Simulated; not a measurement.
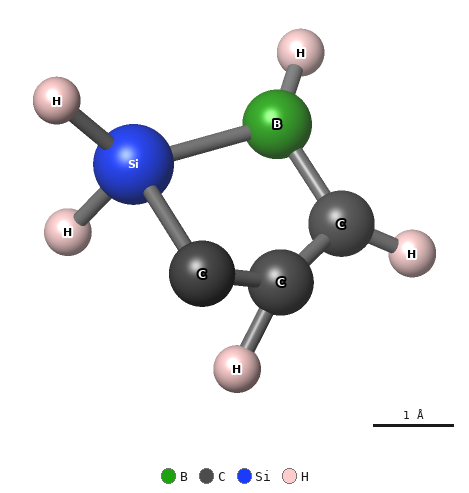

*The structure as given in the input (ball-and-stick view, seen at a tilt).*

Bond lengths as drawn: B–C 1.51 Å, B–H 1.22 Å, B–Si 2.06 Å, C–C 1.32 to 1.41 Å, C–H 1.10 to 1.22 Å, C–Si 2.02 Å and H–Si 1.51 Å.

Molecular dynamics of C₃H₅BSi (part 1 of 5)

The run: molecular dynamics of C₃H₅BSi. Method and program: UKS PBE-D4/def2-SVP.

It belongs to a series of runs on one base structure; here: dynamics from the highest image of the converged band.

The input
```yaml
crystal:
  periodic: [false, false, false]
  atoms:
    - { symbol: B, position_ang: [-0.779046, 0.56812, -0.930603] }
    - { symbol: C, position_ang: [-0.413466, -0.895703, -1.059973] }
    - { symbol: C, position_ang: [0.650284, -1.088044, -0.159702] }
    - { symbol: C, position_ang: [1.571615, -0.43805, 0.527748] }
    - { symbol: Si, position_ang: [0.26826, 1.092285, 0.765506] }
    - { symbol: H, position_ang: [-1.666699, 1.147531, -1.525048] }
    - { symbol: H, position_ang: [-0.949528, -1.702074, -1.579842] }
    - { symbol: H, position_ang: [0.808103, -1.761637, 0.846437] }
    - { symbol: H, position_ang: [-0.473321, 0.69685, 2.01631] }
    - { symbol: H, position_ang: [1.066899, 2.329422, 1.102065] }
magnetization:
  spin_polarized: true
basis:
  gaussian: { orbitals: def2-SVP }
hamiltonian:
  xc: pbe
  dispersion: d4
md:
  timestep: 0.5
  n_steps: 200
  ensemble: nve
  temperature: 300.0
  initial_velocities: maxwell_boltzmann
  seed: 4331
```

Machine: 2 threads of AMD EPYC (Zen 3), 16 GiB of memory available, shared host.

Run as:
```bash
dft run input.yaml --threads 2 --pin off --max-ram 3072MiB --backend cpu --events-out ev --progress --plain --runs-dir out
```

What the program printed
```
Engine: dft, x86_64-unknown-linux-gnu
Functional definition: PBE
  parameter kappa = 0.804
  parameter beta = 0.06672455060314922
  exchange = pbe_x(kappa = kappa, mu = beta*pi^2/3)
  correlation = pbe_c(beta = beta)
1114 factors; their error is unknown
mean field evaluation 1: about -11716.9393 eV, gradient 3.8e1 eV
mean field evaluation 2: about -11668.3644 eV, gradient 8.7e1 eV
mean field evaluation 4: about -11724.3362 eV, gradient 1.6e1 eV
mean field evaluation 8: about -11725.8719 eV, gradient 2.0e-1 eV
mean field evaluation 16: about -11725.8046 eV, gradient 2.6e-3 eV
mean field -11725.80460403 eV, -430.9153711621 hartree, gradient 1.6e-5 eV, S^2 0.000000; 2 other end points of the search recorded, 0 dependent functions left out
the calculation of the forces begins
reference -11725.80463826 eV, -430.9153724201 hartree; 21, 21 occupied and 78, 78 virtual orbitals, 1114 factors
md step     0: t =     0.00 fs  T =   300.0 K  F+E_penalty+E_count = -11726.05053939 eV  E_kin = 0.310224 eV  conserved = -11725.74031539 eV  (59 SCF iters)
these checks for a lower state are left out or cut short: starts, cluster_reference, orbital_swaps, neighbouring_geometries, increment
1114 factors; their error is unknown
mean field evaluation 32: about -11725.8014 eV, gradient 8.4e-5 eV
mean field -11725.80137181 eV, -430.9152523806 hartree, gradient 1.4e-5 eV, S^2 0.000000; 0 other end points of the search recorded, 0 dependent functions left out
the calculation of the forces begins
reference -11725.80140603 eV, -430.9152536379 hartree; 21, 21 occupied and 78, 78 virtual orbitals, 1114 factors
md step     1: t =     0.50 fs  T =   296.9 K  F+E_penalty+E_count = -11726.04726778 eV  E_kin = 0.306981 eV  conserved = -11725.74028671 eV  (37 SCF iters, 3 dispersion substeps)
[... from here on the SCF iterations and repeated set-up lines of each step are left out, up to the last step ...]
md step     2: t =     1.00 fs  T =   287.9 K  F+E_penalty+E_count = -11726.03790593 eV  E_kin = 0.297708 eV  conserved = -11725.74019794 eV  (37 SCF iters, 3 dispersion substeps)
md step     3: t =     1.50 fs  T =   274.4 K  F+E_penalty+E_count = -11726.02385961 eV  E_kin = 0.283794 eV  conserved = -11725.74006568 eV  (37 SCF iters, 3 dispersion substeps)
md step     4: t =     2.00 fs  T =   258.5 K  F+E_penalty+E_count = -11726.00721042 eV  E_kin = 0.267292 eV  conserved = -11725.73991890 eV  (37 SCF iters, 3 dispersion substeps)
md step     5: t =     2.50 fs  T =   242.2 K  F+E_penalty+E_count = -11725.99026352 eV  E_kin = 0.250473 eV  conserved = -11725.73979016 eV  (37 SCF iters, 3 dispersion substeps)
md step     6: t =     3.00 fs  T =   227.6 K  F+E_penalty+E_count = -11725.97503888 eV  E_kin = 0.235332 eV  conserved = -11725.73970645 eV  (37 SCF iters, 3 dispersion substeps)
md step     7: t =     3.50 fs  T =   215.8 K  F+E_penalty+E_count = -11725.96285475 eV  E_kin = 0.223174 eV  conserved = -11725.73968061 eV  (37 SCF iters, 3 dispersion substeps)
md step     8: t =     4.00 fs  T =   207.4 K  F+E_penalty+E_count = -11725.95412784 eV  E_kin = 0.214419 eV  conserved = -11725.73970872 eV  (37 SCF iters, 3 dispersion substeps)
md step     9: t =     4.50 fs  T =   201.8 K  F+E_penalty+E_count = -11725.94843278 eV  E_kin = 0.208660 eV  conserved = -11725.73977284 eV  (38 SCF iters, 3 dispersion substeps)
md step    10: t =     5.00 fs  T =   198.2 K  F+E_penalty+E_count = -11725.94477654 eV  E_kin = 0.204928 eV  conserved = -11725.73984840 eV  (37 SCF iters, 3 dispersion substeps)
md step    11: t =     5.50 fs  T =   195.4 K  F+E_penalty+E_count = -11725.94197980 eV  E_kin = 0.202068 eV  conserved = -11725.73991166 eV  (38 SCF iters, 3 dispersion substeps)
md step    12: t =     6.00 fs  T =   192.5 K  F+E_penalty+E_count = -11725.93904719 eV  E_kin = 0.199101 eV  conserved = -11725.73994585 eV  (38 SCF iters, 3 dispersion substeps)
md step    13: t =     6.50 fs  T =   189.0 K  F+E_penalty+E_count = -11725.93543402 eV  E_kin = 0.195491 eV  conserved = -11725.73994346 eV  (38 SCF iters, 3 dispersion substeps)
md step    14: t =     7.00 fs  T =   185.0 K  F+E_penalty+E_count = -11725.93116846 eV  E_kin = 0.191262 eV  conserved = -11725.73990643 eV  (38 SCF iters, 3 dispersion substeps)
md step    15: t =     7.50 fs  T =   180.8 K  F+E_penalty+E_count = -11725.92683174 eV  E_kin = 0.186989 eV  conserved = -11725.73984245 eV  (38 SCF iters, 3 dispersion substeps)
md step    16: t =     8.00 fs  T =   177.6 K  F+E_penalty+E_count = -11725.92343757 eV  E_kin = 0.183675 eV  conserved = -11725.73976236 eV  (37 SCF iters, 3 dispersion substeps)
md step    17: t =     8.50 fs  T =   176.6 K  F+E_penalty+E_count = -11725.92226074 eV  E_kin = 0.182583 eV  conserved = -11725.73967799 eV  (39 SCF iters, 3 dispersion substeps)
md step    18: t =     9.00 fs  T =   179.0 K  F+E_penalty+E_count = -11725.92466173 eV  E_kin = 0.185064 eV  conserved = -11725.73959812 eV  (38 SCF iters, 3 dispersion substeps)
md step    19: t =     9.50 fs  T =   186.1 K  F+E_penalty+E_count = -11725.93194867 eV  E_kin = 0.192420 eV  conserved = -11725.73952828 eV  (38 SCF iters, 3 dispersion substeps)
md step    20: t =    10.00 fs  T =   199.0 K  F+E_penalty+E_count = -11725.94529030 eV  E_kin = 0.205818 eV  conserved = -11725.73947182 eV  (37 SCF iters, 3 dispersion substeps)
md step    21: t =    10.50 fs  T =   218.8 K  F+E_penalty+E_count = -11725.96567125 eV  E_kin = 0.226242 eV  conserved = -11725.73942954 eV  (38 SCF iters, 3 dispersion substeps)
md step    22: t =    11.00 fs  T =   246.1 K  F+E_penalty+E_count = -11725.99387113 eV  E_kin = 0.254466 eV  conserved = -11725.73940471 eV  (38 SCF iters, 3 dispersion substeps)
md step    23: t =    11.50 fs  T =   281.4 K  F+E_penalty+E_count = -11726.03042093 eV  E_kin = 0.291018 eV  conserved = -11725.73940313 eV  (38 SCF iters, 3 dispersion substeps)
md step    24: t =    12.00 fs  T =   325.0 K  F+E_penalty+E_count = -11726.07551321 eV  E_kin = 0.336079 eV  conserved = -11725.73943421 eV  (38 SCF iters, 3 dispersion substeps)
md step    25: t =    12.50 fs  T =   376.5 K  F+E_penalty+E_count = -11726.12885860 eV  E_kin = 0.389350 eV  conserved = -11725.73950844 eV  (43 SCF iters, 3 dispersion substeps)
md step    26: t =    13.00 fs  T =   435.1 K  F+E_penalty+E_count = -11726.18952994 eV  E_kin = 0.449898 eV  conserved = -11725.73963190 eV  (43 SCF iters, 3 dispersion substeps)
md step    27: t =    13.50 fs  T =   499.1 K  F+E_penalty+E_count = -11726.25587522 eV  E_kin = 0.516076 eV  conserved = -11725.73979934 eV  (47 SCF iters, 3 dispersion substeps)
md step    28: t =    14.00 fs  T =   566.3 K  F+E_penalty+E_count = -11726.32559219 eV  E_kin = 0.585601 eV  conserved = -11725.73999153 eV  (52 SCF iters, 3 dispersion substeps)
md step    29: t =    14.50 fs  T =   634.2 K  F+E_penalty+E_count = -11726.39600695 eV  E_kin = 0.655828 eV  conserved = -11725.74017876 eV  (94 SCF iters, 3 dispersion substeps)
md step    30: t =    15.00 fs  T =   700.3 K  F+E_penalty+E_count = -11726.46450355 eV  E_kin = 0.724171 eV  conserved = -11725.74033254 eV  (52 SCF iters, 3 dispersion substeps)
md step    31: t =    15.50 fs  T =   762.5 K  F+E_penalty+E_count = -11726.52894090 eV  E_kin = 0.788502 eV  conserved = -11725.74043912 eV  (52 SCF iters, 3 dispersion substeps)
md step    32: t =    16.00 fs  T =   819.4 K  F+E_penalty+E_count = -11726.58785328 eV  E_kin = 0.847346 eV  conserved = -11725.74050747 eV  (53 SCF iters, 3 dispersion substeps)
md step    33: t =    16.50 fs  T =   870.1 K  F+E_penalty+E_count = -11726.64031911 eV  E_kin = 0.899751 eV  conserved = -11725.74056827 eV  (52 SCF iters, 3 dispersion substeps)
md step    34: t =    17.00 fs  T =   913.8 K  F+E_penalty+E_count = -11726.68558836 eV  E_kin = 0.944953 eV  conserved = -11725.74063540 eV  (199 SCF iters, 3 dispersion substeps)
md step    35: t =    17.50 fs  T =   949.6 K  F+E_penalty+E_count = -11726.72273282 eV  E_kin = 0.981987 eV  conserved = -11725.74074547 eV  (104 SCF iters, 3 dispersion substeps)
md step    36: t =    18.00 fs  T =   976.3 K  F+E_penalty+E_count = -11726.75044493 eV  E_kin = 1.009593 eV  conserved = -11725.74085230 eV  (64 SCF iters, 3 dispersion substeps)
md step    37: t =    18.50 fs  T =   992.8 K  F+E_penalty+E_count = -11726.76752419 eV  E_kin = 1.026606 eV  conserved = -11725.74091817 eV  (105 SCF iters, 3 dispersion substeps)
md step    38: t =    19.00 fs  T =   998.5 K  F+E_penalty+E_count = -11726.77341889 eV  E_kin = 1.032504 eV  conserved = -11725.74091481 eV  (101 SCF iters, 3 dispersion substeps)
md step    39: t =    19.50 fs  T =   993.9 K  F+E_penalty+E_count = -11726.76861472 eV  E_kin = 1.027777 eV  conserved = -11725.74083746 eV  (99 SCF iters, 3 dispersion substeps)
md step    40: t =    20.00 fs  T =   980.6 K  F+E_penalty+E_count = -11726.75468522 eV  E_kin = 1.013982 eV  conserved = -11725.74070317 eV  (60 SCF iters, 3 dispersion substeps)
md step    41: t =    20.50 fs  T =   960.7 K  F+E_penalty+E_count = -11726.73402496 eV  E_kin = 0.993485 eV  conserved = -11725.74053973 eV  (61 SCF iters, 3 dispersion substeps)
md step    42: t =    21.00 fs  T =   937.1 K  F+E_penalty+E_count = -11726.70942724 eV  E_kin = 0.969054 eV  conserved = -11725.74037374 eV  (98 SCF iters, 3 dispersion substeps)
md step    43: t =    21.50 fs  T =   912.4 K  F+E_penalty+E_count = -11726.68367384 eV  E_kin = 0.943449 eV  conserved = -11725.74022466 eV  (101 SCF iters, 3 dispersion substeps)
md step    44: t =    22.00 fs  T =   888.8 K  F+E_penalty+E_count = -11726.65922408 eV  E_kin = 0.919118 eV  conserved = -11725.74010583 eV  (108 SCF iters, 3 dispersion substeps)
md step    45: t =    22.50 fs  T =   868.4 K  F+E_penalty+E_count = -11726.63800269 eV  E_kin = 0.897976 eV  conserved = -11725.74002650 eV  (109 SCF iters, 3 dispersion substeps)
md step    46: t =    23.00 fs  T =   852.2 K  F+E_penalty+E_count = -11726.62125144 eV  E_kin = 0.881256 eV  conserved = -11725.73999527 eV  (65 SCF iters, 3 dispersion substeps)
md step    47: t =    23.50 fs  T =   840.7 K  F+E_penalty+E_count = -11726.60941504 eV  E_kin = 0.869400 eV  conserved = -11725.74001532 eV  (116 SCF iters, 3 dispersion substeps)
md step    48: t =    24.00 fs  T =   833.6 K  F+E_penalty+E_count = -11726.60210086 eV  E_kin = 0.862020 eV  conserved = -11725.74008135 eV  (134 SCF iters, 3 dispersion substeps)
md step    49: t =    24.50 fs  T =   829.7 K  F+E_penalty+E_count = -11726.59816828 eV  E_kin = 0.857993 eV  conserved = -11725.74017499 eV  (118 SCF iters, 3 dispersion substeps)
md step    50: t =    25.00 fs  T =   827.6 K  F+E_penalty+E_count = -11726.59608628 eV  E_kin = 0.855832 eV  conserved = -11725.74025448 eV  (55 SCF iters, 3 dispersion substeps)
md step    51: t =    25.50 fs  T =   826.2 K  F+E_penalty+E_count = -11726.59458417 eV  E_kin = 0.854313 eV  conserved = -11725.74027137 eV  (80 SCF iters, 3 dispersion substeps)
md step    52: t =    26.00 fs  T =   825.1 K  F+E_penalty+E_count = -11726.59338841 eV  E_kin = 0.853202 eV  conserved = -11725.74018616 eV  (53 SCF iters, 3 dispersion substeps)
md step    53: t =    26.50 fs  T =   825.7 K  F+E_penalty+E_count = -11726.59379848 eV  E_kin = 0.853801 eV  conserved = -11725.73999792 eV  (54 SCF iters, 3 dispersion substeps)
md step    54: t =    27.00 fs  T =   830.6 K  F+E_penalty+E_count = -11726.59866305 eV  E_kin = 0.858899 eV  conserved = -11725.73976390 eV  (53 SCF iters, 3 dispersion substeps)
md step    55: t =    27.50 fs  T =   843.2 K  F+E_penalty+E_count = -11726.61148919 eV  E_kin = 0.871901 eV  conserved = -11725.73958824 eV  (54 SCF iters, 3 dispersion substeps)
md step    56: t =    28.00 fs  T =   865.8 K  F+E_penalty+E_count = -11726.63488526 eV  E_kin = 0.895314 eV  conserved = -11725.73957140 eV  (54 SCF iters, 3 dispersion substeps)
md step    57: t =    28.50 fs  T =   898.7 K  F+E_penalty+E_count = -11726.66908789 eV  E_kin = 0.929339 eV  conserved = -11725.73974892 eV  (56 SCF iters, 3 dispersion substeps)
md step    58: t =    29.00 fs  T =   939.4 K  F+E_penalty+E_count = -11726.71145563 eV  E_kin = 0.971390 eV  conserved = -11725.74006602 eV  (54 SCF iters, 3 dispersion substeps)
md step    59: t =    29.50 fs  T =   983.4 K  F+E_penalty+E_count = -11726.75728104 eV  E_kin = 1.016869 eV  conserved = -11725.74041156 eV  (54 SCF iters, 3 dispersion substeps)
md step    60: t =    30.00 fs  T =  1025.8 K  F+E_penalty+E_count = -11726.80144190 eV  E_kin = 1.060763 eV  conserved = -11725.74067934 eV  (57 SCF iters, 3 dispersion substeps)
md step    61: t =    30.50 fs  T =  1063.0 K  F+E_penalty+E_count = -11726.83999427 eV  E_kin = 1.099181 eV  conserved = -11725.74081341 eV  (48 SCF iters, 3 dispersion substeps)
md step    62: t =    31.00 fs  T =  1093.0 K  F+E_penalty+E_count = -11726.87103716 eV  E_kin = 1.130224 eV  conserved = -11725.74081282 eV  (40 SCF iters, 3 dispersion substeps)
md step    63: t =    31.50 fs  T =  1116.0 K  F+E_penalty+E_count = -11726.89474060 eV  E_kin = 1.154024 eV  conserved = -11725.74071620 eV  (39 SCF iters, 3 dispersion substeps)
md step    64: t =    32.00 fs  T =  1133.6 K  F+E_penalty+E_count = -11726.91279953 eV  E_kin = 1.172229 eV  conserved = -11725.74057009 eV  (39 SCF iters, 3 dispersion substeps)
md step    65: t =    32.50 fs  T =  1148.1 K  F+E_penalty+E_count = -11726.92769621 eV  E_kin = 1.187277 eV  conserved = -11725.74041924 eV  (39 SCF iters, 3 dispersion substeps)
md step    66: t =    33.00 fs  T =  1162.1 K  F+E_penalty+E_count = -11726.94198405 eV  E_kin = 1.201683 eV  conserved = -11725.74030071 eV  (38 SCF iters, 3 dispersion substeps)
md step    67: t =    33.50 fs  T =  1177.3 K  F+E_penalty+E_count = -11726.95768343 eV  E_kin = 1.217439 eV  conserved = -11725.74024478 eV  (38 SCF iters, 3 dispersion substeps)
md step    68: t =    34.00 fs  T =  1194.8 K  F+E_penalty+E_count = -11726.97579165 eV  E_kin = 1.235517 eV  conserved = -11725.74027423 eV  (38 SCF iters, 3 dispersion substeps)
md step    69: t =    34.50 fs  T =  1214.1 K  F+E_penalty+E_count = -11726.99592034 eV  E_kin = 1.255519 eV  conserved = -11725.74040184 eV  (38 SCF iters, 3 dispersion substeps)
md step    70: t =    35.00 fs  T =  1233.5 K  F+E_penalty+E_count = -11727.01612344 eV  E_kin = 1.275504 eV  conserved = -11725.74061947 eV  (38 SCF iters, 3 dispersion substeps)
md step    71: t =    35.50 fs  T =  1249.6 K  F+E_penalty+E_count = -11727.03305504 eV  E_kin = 1.292165 eV  conserved = -11725.74089010 eV  (38 SCF iters, 3 dispersion substeps)
md step    72: t =    36.00 fs  T =  1258.6 K  F+E_penalty+E_count = -11727.04259575 eV  E_kin = 1.301457 eV  conserved = -11725.74113871 eV  (38 SCF iters, 3 dispersion substeps)
md step    73: t =    36.50 fs  T =  1256.9 K  F+E_penalty+E_count = -11727.04102744 eV  E_kin = 1.299763 eV  conserved = -11725.74126489 eV  (38 SCF iters, 3 dispersion substeps)
md step    74: t =    37.00 fs  T =  1243.0 K  F+E_penalty+E_count = -11727.02658337 eV  E_kin = 1.285412 eV  conserved = -11725.74117167 eV  (37 SCF iters, 3 dispersion substeps)
md step    75: t =    37.50 fs  T =  1218.5 K  F+E_penalty+E_count = -11727.00088014 eV  E_kin = 1.260059 eV  conserved = -11725.74082142 eV  (37 SCF iters, 3 dispersion substeps)
md step    76: t =    38.00 fs  T =  1188.6 K  F+E_penalty+E_count = -11726.96941601 eV  E_kin = 1.229130 eV  conserved = -11725.74028597 eV  (36 SCF iters, 3 dispersion substeps)
md step    77: t =    38.50 fs  T =  1161.1 K  F+E_penalty+E_count = -11726.94041694 eV  E_kin = 1.200669 eV  conserved = -11725.73974768 eV  (37 SCF iters, 3 dispersion substeps)
md step    78: t =    39.00 fs  T =  1143.7 K  F+E_penalty+E_count = -11726.92207797 eV  E_kin = 1.182660 eV  conserved = -11725.73941753 eV  (36 SCF iters, 3 dispersion substeps)
md step    79: t =    39.50 fs  T =  1141.1 K  F+E_penalty+E_count = -11726.91943408 eV  E_kin = 1.180025 eV  conserved = -11725.73940884 eV  (37 SCF iters, 3 dispersion substeps)
md step    80: t =    40.00 fs  T =  1153.7 K  F+E_penalty+E_count = -11726.93266400 eV  E_kin = 1.192990 eV  conserved = -11725.73967404 eV  (36 SCF iters, 3 dispersion substeps)
md step    81: t =    40.50 fs  T =  1177.6 K  F+E_penalty+E_count = -11726.95775116 eV  E_kin = 1.217694 eV  conserved = -11725.74005716 eV  (36 SCF iters, 3 dispersion substeps)
md step    82: t =    41.00 fs  T =  1207.2 K  F+E_penalty+E_count = -11726.98877875 eV  E_kin = 1.248374 eV  conserved = -11725.74040447 eV  (36 SCF iters, 3 dispersion substeps)
md step    83: t =    41.50 fs  T =  1237.4 K  F+E_penalty+E_count = -11727.02025998 eV  E_kin = 1.279622 eV  conserved = -11725.74063843 eV  (36 SCF iters, 3 dispersion substeps)
md step    84: t =    42.00 fs  T =  1264.5 K  F+E_penalty+E_count = -11727.04838641 eV  E_kin = 1.307628 eV  conserved = -11725.74075809 eV  (36 SCF iters, 3 dispersion substeps)
md step    85: t =    42.50 fs  T =  1286.5 K  F+E_penalty+E_count = -11727.07111935 eV  E_kin = 1.330318 eV  conserved = -11725.74080097 eV  (36 SCF iters, 3 dispersion substeps)
md step    86: t =    43.00 fs  T =  1302.5 K  F+E_penalty+E_count = -11727.08766260 eV  E_kin = 1.346857 eV  conserved = -11725.74080536 eV  (36 SCF iters, 3 dispersion substeps)
md step    87: t =    43.50 fs  T =  1312.3 K  F+E_penalty+E_count = -11727.09786455 eV  E_kin = 1.357069 eV  conserved = -11725.74079565 eV  (36 SCF iters, 3 dispersion substeps)
md step    88: t =    44.00 fs  T =  1316.2 K  F+E_penalty+E_count = -11727.10180475 eV  E_kin = 1.361021 eV  conserved = -11725.74078386 eV  (38 SCF iters, 3 dispersion substeps)
md step    89: t =    44.50 fs  T =  1314.0 K  F+E_penalty+E_count = -11727.09957395 eV  E_kin = 1.358797 eV  conserved = -11725.74077654 eV  (38 SCF iters, 3 dispersion substeps)
md step    90: t =    45.00 fs  T =  1305.9 K  F+E_penalty+E_count = -11727.09115432 eV  E_kin = 1.350375 eV  conserved = -11725.74077978 eV  (36 SCF iters, 3 dispersion substeps)
md step    91: t =    45.50 fs  T =  1291.5 K  F+E_penalty+E_count = -11727.07632741 eV  E_kin = 1.335528 eV  conserved = -11725.74079937 eV  (37 SCF iters, 3 dispersion substeps)
md step    92: t =    46.00 fs  T =  1270.5 K  F+E_penalty+E_count = -11727.05461555 eV  E_kin = 1.313782 eV  conserved = -11725.74083374 eV  (37 SCF iters, 3 dispersion substeps)
md step    93: t =    46.50 fs  T =  1242.1 K  F+E_penalty+E_count = -11727.02534702 eV  E_kin = 1.284482 eV  conserved = -11725.74086487 eV  (37 SCF iters, 3 dispersion substeps)
md step    94: t =    47.00 fs  T =  1206.0 K  F+E_penalty+E_count = -11726.98796381 eV  E_kin = 1.247108 eV  conserved = -11725.74085596 eV  (38 SCF iters, 3 dispersion substeps)
md step    95: t =    47.50 fs  T =  1162.2 K  F+E_penalty+E_count = -11726.94261501 eV  E_kin = 1.201857 eV  conserved = -11725.74075783 eV  (38 SCF iters, 3 dispersion substeps)
md step    96: t =    48.00 fs  T =  1112.5 K  F+E_penalty+E_count = -11726.89089841 eV  E_kin = 1.150364 eV  conserved = -11725.74053418 eV  (38 SCF iters, 3 dispersion substeps)
md step    97: t =    48.50 fs  T =  1060.0 K  F+E_penalty+E_count = -11726.83635789 eV  E_kin = 1.096160 eV  conserved = -11725.74019774 eV  (38 SCF iters, 3 dispersion substeps)
md step    98: t =    49.00 fs  T =  1010.0 K  F+E_penalty+E_count = -11726.78422884 eV  E_kin = 1.044399 eV  conserved = -11725.73982961 eV  (37 SCF iters, 3 dispersion substeps)
md step    99: t =    49.50 fs  T =   967.7 K  F+E_penalty+E_count = -11726.74018163 eV  E_kin = 1.000628 eV  conserved = -11725.73955397 eV  (38 SCF iters, 3 dispersion substeps)
md step   100: t =    50.00 fs  T =   937.0 K  F+E_penalty+E_count = -11726.70845061 eV  E_kin = 0.968978 eV  conserved = -11725.73947269 eV  (39 SCF iters, 3 dispersion substeps)
md step   101: t =    50.50 fs  T =   919.4 K  F+E_penalty+E_count = -11726.69031917 eV  E_kin = 0.950718 eV  conserved = -11725.73960150 eV  (38 SCF iters, 3 dispersion substeps)
```

The PBE-D4/def2-SVP dynamics run behind this (10 atoms in its input) took 13 min on 2 threads of AMD EPYC 7R43 (Zen 3). The machine was shared, so the time is rough. The program was a development build.
